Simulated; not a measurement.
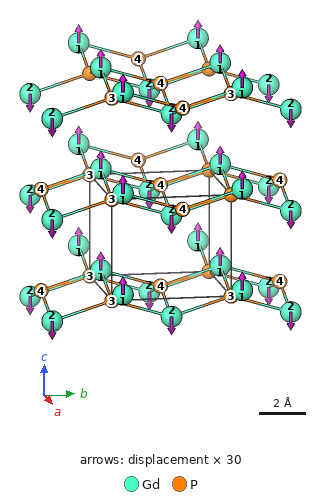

A relaxation of crystalline GdP (built on the PbO type) (coarse preliminary run). The starting structure is drawn; purple arrows show the displacements (the part carried along by the change of the cell is left out), magnified 30 times.

The picture is a ball-and-stick view of the cell of the calculation, repeated 1 × 1 × 2 with one cell outlined, seen slightly off an axis.

Case: volume 31.563 Å^3/atom.

Theory: DFT PBE+U, scalar-relativistic, plane waves, PAW. Set-up: plane-wave cutoff 420 eV; k-point mesh 4 × 4 × 4; occupations gaussian; smearing width 0.05 eV; U Gd 6.0 eV; collinear spin; cell relaxed at fixed volume; force threshold 0.01 eV/Å; at most 40 steps.

### Which element moves most?

Gadolinium: up to 0.028 Å, against 0.000 Å for phosphorus.

### What happened in the run?

The largest moves relative to the cell, 0.028 Å, are those of Gd1 and Gd2. Gd1 goes along +c. P stays in place. The drawn cell changes at constant volume: a = b 5.289 → 5.339 Å (+0.9 %), c 4.513 → 4.428 Å (−1.9 %). Among the contacts that change: Gd1–P3 2.766 → 2.794 Å. The space group stays P4/nmm (No. 129). After 3 accepted moves (4 points after the start) the energy has fallen by 15.5 meV per cell of the calculation. The largest force component goes from 0.12 to 0.0004 eV/Å. The pressure goes from −2.25 to −3.65 GPa. At 1 point the geometry stayed and the basis and grid were re-selected for the new cell (energy shift of 0.1 meV per cell of the calculation at most each time).

Limits of the set-up: layers or molecules are held without a dispersion correction, so their spacing is unreliable.

The PBE+U fixed-volume relaxation behind this (4 atoms in its input) took 39 s on 2 threads of Arm Neoverse V2, with a peak memory of 0.53 GiB. Launch command: `dft run input.yaml --threads 2 --pin off --max-ram 2662MiB --backend cpu --events-out ev --progress --plain --runs-dir out`. The host was shared with other jobs. The program was a development build.
